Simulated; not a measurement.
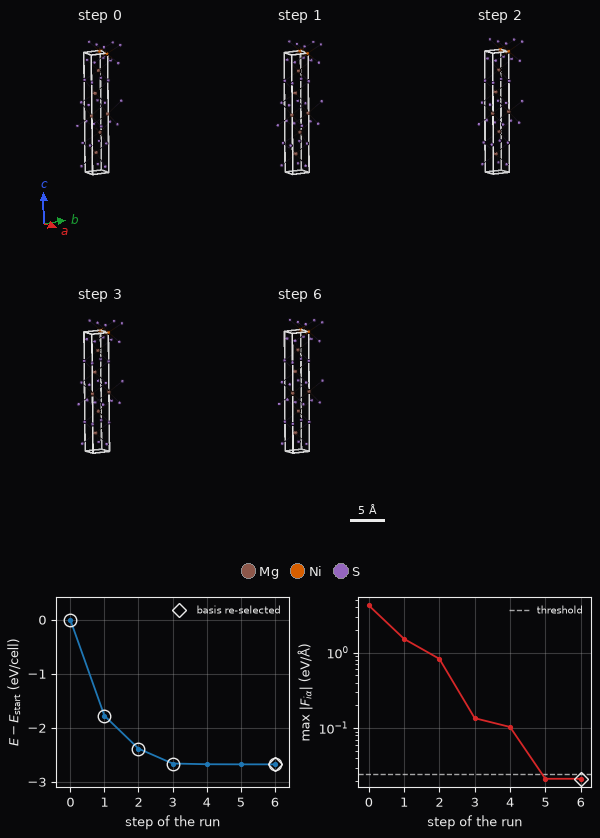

Frames of a relaxation of solid Mg₅NiS₆ (a generated structure, set up in P1) (coarse preliminary run), marked on the history of the run. Style: ball-and-stick. Shown: the cell of the calculation, slightly off an axis.

Method: DFT PBE, scalar-relativistic, plane waves, PAW.

Input
```yaml
crystal:
  lattice:
    - [3.6567961122, -0.0758102406, -0.0666688842]
    - [-1.8940516503, 3.1886031417, 0.0344313186]
    - [-0.323854252, 0.0061525271, 17.744208622]
  atoms:
    - { symbol: Mg, position: [0.3377638177, 0.7268511707, 0.8432303713] }
    - { symbol: Mg, position: [0.7136922875, 0.3481875508, 0.6673521574] }
    - { symbol: Mg, position: [-0.0587360226, -0.0060831015, 0.4894319556] }
    - { symbol: Mg, position: [0.3746571839, 0.7671228948, 0.3268893019] }
    - { symbol: Mg, position: [0.7092739359, 0.367303576, 0.1715124574] }
    - { symbol: Ni, position: [0.0124630604, -0.0460640599, -0.0048049188], spin: 1.45 }
    - { symbol: S, position: [0.6805152694, 0.343766034, 0.924044333], spin: 0.22 }
    - { symbol: S, position: [0.3188138101, 0.6419806816, 0.0617255457], spin: 0.22 }
    - { symbol: S, position: [0.0317805602, 0.0147504919, 0.7707158736] }
    - { symbol: S, position: [0.3341117591, 0.6590405625, 0.595625729] }
    - { symbol: S, position: [0.5945484182, 0.2917538683, 0.4107018973] }
    - { symbol: S, position: [-0.0488840799, -0.1086096692, 0.2435752967] }
basis:
  ecutwfc: 420
kpoints:
  mp_grid: { grid: [6, 6, 1] }
hamiltonian:
  xc: pbe
scf:
  occupations: { method: gaussian, width: 0.1 }
  lower_state_search: "off"
output:
  forces: true
  stress: true
  eigenvalues: true
  populations: true
magnetization:
  spin_polarized: true
relax:
  adjacent_minimum: "off"
  f_tol: 0.025
  max_steps: 60
  cell: { stress_tol: 0.25 }
```

Run as
```bash
dft run input.yaml --threads 4 --pin off --max-ram 8192MiB --backend cpu --events-out ev --progress --plain --runs-dir out
```

Q: What happens along the run?

A: The largest move relative to the cell is that of S12, 0.34 Å along [1 2 0]. By element the largest moves are S 0.34 Å, Mg 0.32 Å, Ni 0.21 Å. The volume changes by +1.3 %, with a 3.658 → 3.664 Å (+0.1 %), b 3.709 → 3.664 Å (−1.2 %), c 17.747 → 17.797 Å (+0.3 %), α 88.9° → 90.0°, β 92.1° → 90.0°, γ 121.9° → 120.0°. Among the contacts that change: Mg4–S12 3.136 → 2.605 Å, Mg5–S12 2.095 → 2.602 Å, Mg5–S8 3.001 → 2.617 Å, Mg4–S11 2.239 → 2.602 Å. Bond angles that change, for instance: Mg4–S12–Mg5 154.9° → 179.9°, Mg4–S12–Mg5 155.6° → 179.9°, S11–Mg4–S12 156.0° → 179.9°. The space group (tolerance 0.01 Å) goes from P1 (No. 1) to P-3m1 (No. 164). The energy falls by 2.674 eV per cell of the calculation in 5 accepted moves (6 points after the start). Largest force component: 4.2 eV/Å at the start, 0.021 eV/Å at the end. The pressure goes from 6.36 to 0.00 GPa. At 1 point the geometry stayed and the basis and grid were re-selected for the new cell (energy shift of 0.1 meV per cell of the calculation at most each time). Cost: 3.2 min on 4 threads of Intel(R) Xeon(R) Processor @ 2.50GHz (Skylake/Cascade Lake), with other jobs on the host, peak memory 0.91 GiB. Energy changes below include the shifts from bases selected anew. From step 0 to 1: Mg5 moves most (0.19 Å), volume +0.4 %, energy −1.775 eV per cell of the calculation. From step 1 to 2: S atoms move most (0.16 Å), volume −0.3 %, energy −0.609 eV per cell of the calculation. From step 2 to 3: S12 moves most (0.19 Å), volume +1.4 %, energy −0.276 eV per cell of the calculation. From step 3 to 6: S11 moves most (0.03 Å), volume −0.3 %, energy −15.5 meV per cell of the calculation.

| step | E − E(0), meV/atom | largest force component, eV/Å | pressure, GPa | volume, Å³/atom | note |
| --- | --- | --- | --- | --- | --- |
| 0 | 0.00 | 4.2196 | 6.36 | 17.024 |  |
| 1 | -147.88 | 1.5208 | 3.10 | 17.099 |  |
| 2 | -198.61 | 0.8263 | 1.72 | 17.051 |  |
| 3 | -221.57 | 0.1354 | -0.24 | 17.294 |  |
| 4 | -222.69 | 0.1035 | -0.10 | 17.263 |  |
| 5 | -222.85 | 0.0213 | 0.00 | 17.241 |  |
| 6 | -222.86 | 0.0213 | 0.00 | 17.241 | same geometry, new basis |
